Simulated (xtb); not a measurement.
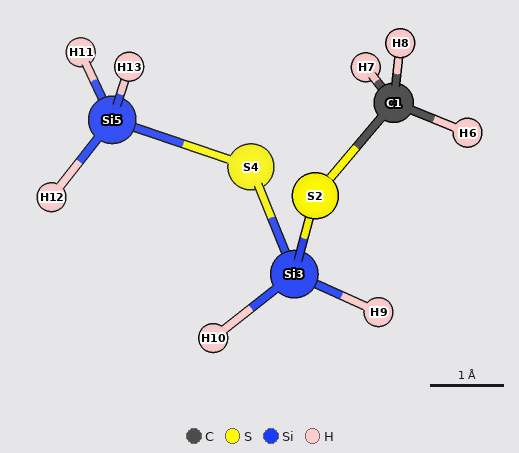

Figure 1. The input geometry (ball-and-stick view, seen at a tilt; atoms are numbered from 1 in the order of the input). Bond lengths as drawn: C–H 1.11 to 1.13 Å, C–S 1.75 Å, H–Si 1.37 to 1.52 Å and S–Si 2.14 to 2.22 Å.

Geometry relaxation of CH8S2Si2 (part 1 of 4)

CH8S2Si2, SMILES CS[SiH2]S[SiH3], computed with GFN-FF (xtb 6.7.1).

Input (mol.coord):
```
$coord
     -3.116196174030      1.945945476833      2.179005399783  c
     -0.380269588058      3.375239831194      0.997983263676  s
      0.003155842628      1.655343393388     -2.644615019630  si
     -0.195945701862     -2.488504744475     -2.056210996205  s
      3.172396628977     -3.233359193757      0.056616194694  si
     -4.840306701094      2.553303453288      1.062517410832  h
     -2.995404880144     -0.140992466158      1.937196044876  h
     -3.396952784366      2.273567295060      4.272519589689  h
     -2.005566336065      2.125715123069     -4.211424744080  h
      2.580194256042      2.517115198002     -3.315883533620  h
      3.100152399232     -6.089075518769      0.273084322270  h
      5.253929955252     -2.350932682602     -1.201317794686  h
      2.828031837286     -2.122691561270      2.458911633363  h
$end
```

File .CHRG:
```
0
```

File .UHF:
```
0
```

Hardware: 1 thread of Intel Xeon @ 2.70GHz, 189 GiB of memory available, shared host.

Launched with:
```bash
xtb -o extreme --gfnff -P 1 -- mol.coord > out.txt
```

Log:
```
* xtb version 6.7.1
   ID    Z sym.   atoms
    1    6 c      1
    2   16 s      2, 4
    3   14 si     3, 5
    4    1 h      6-13

           -------------------------------------------------
          |                Calculation Setup                |
           -------------------------------------------------

          program call               : xtb -o extreme --gfnff -P 1 -- mol.coord
          coordinate file            : mol.coord
          omp threads                :                     1

          charge from .CHRG file: 0

          ==================== Thresholds ====================
          CN  :   150.00000
          rep :   500.00000
          disp:  2500.00000
          HB1 :   250.00000
          HB2 :   450.00000

          Pauling EN used:
          Z : 1  EN :  2.20
          Z : 6  EN :  2.55
          Z :14  EN :  1.90
          Z :16  EN :  2.58
          electric field strengths (au): 0.000

           -------------------------------------------------
          |           Force Field Initialization            |
           -------------------------------------------------

          distances ...
          ----------------------------------------
          generating topology and atomic info file ...
          pair mat ...
          computing topology distances matrix with Floyd-Warshall algo ...
          making topology EEQ charges ...
          #fragments for EEQ constrain: 1
          ----------------------------------------
          generating topology and atomic info file ...
          pair mat ...
          computing topology distances matrix with Floyd-Warshall algo ...
          making topology EEQ charges ...
          #fragments for EEQ constrain: 1
          rings ...
          # BATM   62
          # H in HB   5

  atom   neighbors  erfCN metchar sp-hybrid imet pi  qest     coordinates
    1  c       4    3.48   0.00         3    0    0  -0.040   -3.116196    1.945945    2.179005
    2  s       2    1.92   0.00         3    0    0  -0.122   -0.380270    3.375240    0.997983
    3  si      4    3.47   0.03         3    0    0   0.117    0.003156    1.655343   -2.644615
    4  s       2    1.90   0.00         3    0    0  -0.145   -0.195946   -2.488505   -2.056211
    5  si      4    3.47   0.04         3    0    0   0.076    3.172397   -3.233359    0.056616
    6  h       1    0.97   0.01         0    0    0   0.034   -4.840307    2.553303    1.062517
    7  h       1    0.97   0.01         0    0    0   0.034   -2.995405   -0.140992    1.937196
    8  h       1    0.97   0.01         0    0    0   0.034   -3.396953    2.273567    4.272520
    9  h       1    0.97   0.00         0    0    0   0.001   -2.005566    2.125715   -4.211425
   10  h       1    0.95   0.01         0    0    0   0.001    2.580194    2.517115   -3.315884
   11  h       1    0.94   0.02         0    0    0   0.003    3.100152   -6.089076    0.273084
   12  h       1    0.97   0.00         0    0    0   0.003    5.253930   -2.350933   -1.201318
   13  h       1    0.97   0.00         0    0    0   0.003    2.828032   -2.122692    2.458912

          #atoms :   13
          #bonds :   12
          #angl  :   20
          #tors  :   14
          #nmol  :   1
          #optfrag :   1
           -------------------------------------------------
          |                   G F N - F F                   |
          |          A general generic force-field          |
          |                  Version 1.0.3                  |
           -------------------------------------------------
          Number of HB bonds (bound hydrogen)     132
          Number of HB bonds (unbound hydrogen)   18
          Number of XB bonds                      0

 E+G (total)                   0 d,  0 h,  0 min,  0.000 sec
 distance/D3 list               ...        0 min,  0.000 sec (  0.663%)
 non bonded repulsion           ...        0 min,  0.000 sec ( 13.262%)
 dCN                            ...        0 min,  0.000 sec (  3.937%)
 EEQ energy and q               ...        0 min,  0.000 sec ( 11.774%)
 D3                             ...        0 min,  0.000 sec ( 11.699%)
 EEQ gradient                   ...        0 min,  0.000 sec (  3.813%)
 bonds                          ...        0 min,  0.000 sec (  7.146%)
 bend and torsion               ...        0 min,  0.000 sec ( 12.426%)
 bonded ATM                     ...        0 min,  0.000 sec (  4.724%)
 HB/XB (incl list setup)        ...        0 min,  0.000 sec ( 27.615%)

         :::::::::::::::::::::::::::::::::::::::::::::::::::::
         ::                     SUMMARY                     ::
         :::::::::::::::::::::::::::::::::::::::::::::::::::::
         :: total energy              -1.304770364083 Eh    ::
         :: gradient norm              0.105692029750 Eh/a0 ::
         ::.................................................::
         :: bond energy               -1.379702942475 Eh    ::
         :: angle energy               0.036922230774 Eh    ::
         :: torsion energy            -0.000037130452 Eh    ::
         :: repulsion energy           0.057938580561 Eh    ::
         :: electrostat energy        -0.009602726929 Eh    ::
         :: dispersion energy         -0.009371070039 Eh    ::
         :: HB energy                 -0.000000003806 Eh    ::
         :: XB energy                  0.000000000000 Eh    ::
         :: bonded atm energy         -0.000917301716 Eh    ::
         :: external energy            0.000000000000 Eh    ::
         :: add. restraining           0.000000000000 Eh    ::
         :: total charge              -0.000000000000 e     ::
         :::::::::::::::::::::::::::::::::::::::::::::::::::::

      -----------------------------------------------------------
     |                   =====================                   |
     |                        A N C O P T                        |
     |                   =====================                   |
     |               Approximate Normal Coordinate               |
     |                Rational Function Optimizer                |
      -----------------------------------------------------------
      -----------------------------------------------------------
     |                   =====================                   |
     |                        A N C O P T                        |
     |                   =====================                   |
     |               Approximate Normal Coordinate               |
     |                Rational Function Optimizer                |
      -----------------------------------------------------------

          ...................................................
          :                      SETUP                      :
          :.................................................:
          :   optimization level           extreme          :
          :   max. optcycles                   260          :
          :   ANC micro-cycles                  20          :
          :   degrees of freedom                33          :
          :.................................................:
          :   RF solver                   davidson          :
          :   write xtbopt.log                true          :
          :   linear?                        false          :
          :   energy convergence         0.5000000E-07 Eh   :
          :   grad. convergence          0.5000000E-04 Eh/α :
          :   maxmium RF displ.          1.0000000          :
          :   Hlow (freq-cutoff)         0.1000000E-01      :
          :   Hmax (freq-cutoff)         5.0000000          :
          :   S6 in model hess.         20.0000000          :
          ...................................................

generating ANC from exact Hessian ...
Using GFN-FF Lindh-Hessian
 Shifting diagonal of input Hessian by    9.9846528707955885E-003
 Lowest  eigenvalues of input Hessian
    0.000000    0.000000    0.000000    0.000000    0.010000    0.000000
    0.000000    0.010009    0.010036    0.010260    0.010495    0.011466
    0.015815    0.018308    0.019092    0.022924    0.029902    0.035178
 Highest eigenvalues
    0.740622    0.902881    0.954284    1.166107    1.201991    1.509399

........................................................................
.............................. CYCLE    1 ..............................
........................................................................
     iter. time                 ...        0 min,  0.000 sec
 * total energy  :    -1.3047704 Eh     change        0.0000000E+00 Eh
   gradient norm :     0.1056920 Eh/α   predicted     0.0000000E+00 (   0.00%)
   displ. norm   :     0.2789148 α      lambda       -0.1843264E-01
   maximum displ.:     0.1307726 α      in ANC's #9, #11, #26, ...

........................................................................
.............................. CYCLE    2 ..............................
........................................................................
     iter. time                 ...        0 min,  0.000 sec
 * total energy  :    -1.3178047 Eh     change       -0.1303435E-01 Eh
   gradient norm :     0.0456875 Eh/α   predicted    -0.9933289E-02 ( -23.79%)
   displ. norm   :     0.3361366 α      lambda       -0.7918568E-02
   maximum displ.:     0.2102454 α      in ANC's #9, #14, #13, ...

........................................................................
.............................. CYCLE    3 ..............................
........................................................................
     iter. time                 ...        0 min,  0.000 sec
 * total energy  :    -1.3223356 Eh     change       -0.4530863E-02 Eh
   gradient norm :     0.0109986 Eh/α   predicted    -0.4406634E-02 (  -2.74%)
   displ. norm   :     0.1506842 α      lambda       -0.8404060E-03
   maximum displ.:     0.0948118 α      in ANC's #9, #13, #14, ...

........................................................................
.............................. CYCLE    4 ..............................
........................................................................
     iter. time                 ...        0 min,  0.000 sec
 * total energy  :    -1.3229498 Eh     change       -0.6141985E-03 Eh
   gradient norm :     0.0091862 Eh/α   predicted    -0.4297417E-03 ( -30.03%)
   displ. norm   :     0.1855037 α      lambda       -0.6736220E-03
   maximum displ.:     0.0884267 α      in ANC's #4, #9, #14, ...

........................................................................
.............................. CYCLE    5 ..............................
........................................................................
     iter. time                 ...        0 min,  0.000 sec
 * total energy  :    -1.3233854 Eh     change       -0.4356223E-03 Eh
   gradient norm :     0.0077085 Eh/α   predicted    -0.3483995E-03 ( -20.02%)
   displ. norm   :     0.1098389 α      lambda       -0.2336858E-03
   maximum displ.:     0.0635102 α      in ANC's #4, #5, #14, ...

........................................................................
.............................. CYCLE    6 ..............................
........................................................................
     iter. time                 ...        0 min,  0.000 sec
 * total energy  :    -1.3235467 Eh     change       -0.1612682E-03 Eh
   gradient norm :     0.0053413 Eh/α   predicted    -0.1182522E-03 ( -26.67%)
   displ. norm   :     0.0851205 α      lambda       -0.1138215E-03
   maximum displ.:     0.0556603 α      in ANC's #4, #5, #14, ...

........................................................................
.............................. CYCLE    7 ..............................
........................................................................
     iter. time                 ...        0 min,  0.000 sec
 * total energy  :    -1.3236188 Eh     change       -0.7213383E-04 Eh
   gradient norm :     0.0024707 Eh/α   predicted    -0.5732248E-04 ( -20.53%)
   displ. norm   :     0.0504465 α      lambda       -0.3096054E-04
   maximum displ.:     0.0376927 α      in ANC's #4, #1, #10, ...

........................................................................
.............................. CYCLE    8 ..............................
........................................................................
     iter. time                 ...        0 min,  0.000 sec
 * total energy  :    -1.3236410 Eh     change       -0.2216280E-04 Eh
   gradient norm :     0.0013937 Eh/α   predicted    -0.1552093E-04 ( -29.97%)
   displ. norm   :     0.0943953 α      lambda       -0.2342068E-04
   maximum displ.:     0.0750636 α      in ANC's #4, #1, #6, ...

........................................................................
.............................. CYCLE    9 ..............................
........................................................................
     iter. time                 ...        0 min,  0.000 sec
 * total energy  :    -1.3236642 Eh     change       -0.2327046E-04 Eh
   gradient norm :     0.0016421 Eh/α   predicted    -0.1175760E-04 ( -49.47%)
   displ. norm   :     0.0737042 α      lambda       -0.1601484E-04
   maximum displ.:     0.0570500 α      in ANC's #4, #1, #6, ...

........................................................................
.............................. CYCLE   10 ..............................
........................................................................
     iter. time                 ...        0 min,  0.000 sec
 * total energy  :    -1.3236835 Eh     change       -0.1926909E-04 Eh
   gradient norm :     0.0012098 Eh/α   predicted    -0.8026104E-05 ( -58.35%)
   displ. norm   :     0.1005193 α      lambda       -0.1903580E-04
   maximum displ.:     0.0739244 α      in ANC's #4, #1, #6, ...
```

The xtb run behind this (13 atoms in its input) took 0.07 s on one thread of Intel Xeon at 2.7 GHz. The machine was shared, so the time is rough.
